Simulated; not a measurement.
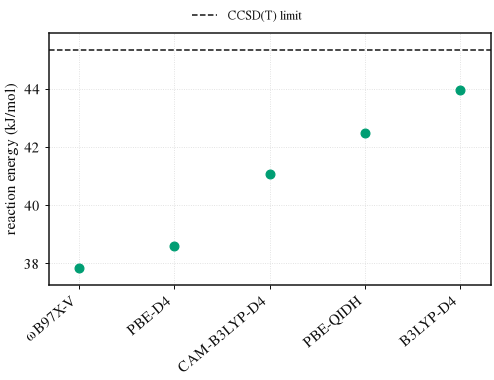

Electronic reaction energy of CH₉AlSiSn ([CH3][SnH]([AlH2])[SiH3]) + AlH₃O ([OH][AlH2]) → Al₂H₄O ([OH][AlH][AlH2]) + CH₈SiSn ([CH3][SnH2][SiH3]) (SMILES in brackets) at several levels (functionals in def2-TZVPP unless a basis is named), isolated molecules at PBE0-D4 triple-zeta geometries, minima by their frequencies, no zero-point or thermal terms. The line is frozen-core CCSD(T) at the basis limit (MP2 extrapolated from triple and quadruple zeta, plus CCSD(T) less MP2 in a smaller set). PBE-QIDH holds a correlation term that converges slowly with the basis, so part of the distance to the limit is basis error. No dispersion term is added to PBE-QIDH. Core potentials past Kr. The limit lies 5.2 kJ/mol from CCSD(T)/def2-TZVPP, so the line itself is uncertain by a part of that.

Question: Which level comes closest to the line (CCSD(T) limit), and which misses most?

Answer: Closest B3LYP-D4 (43.9 kJ/mol), against 45.3 kJ/mol; farthest ωB97X-V (37.8 kJ/mol).

Question: Give the values.

Answer:
| level | kJ/mol | less CCSD(T) limit |
| --- | --- | --- |
| ωB97X-V | 37.8 | −7.5 |
| PBE-D4 | 38.6 | −6.7 |
| CAM-B3LYP-D4 | 41.1 | −4.3 |
| PBE-QIDH | 42.5 | −2.9 |
| B3LYP-D4 | 43.9 | −1.4 |
| CCSD(T) limit | 45.3 | 0.0 |

Caveats: outer-core shells are correlated without core-valence functions, which makes the correlated values less sure; spin-orbit coupling is left out, and with Sn it can shift these values.
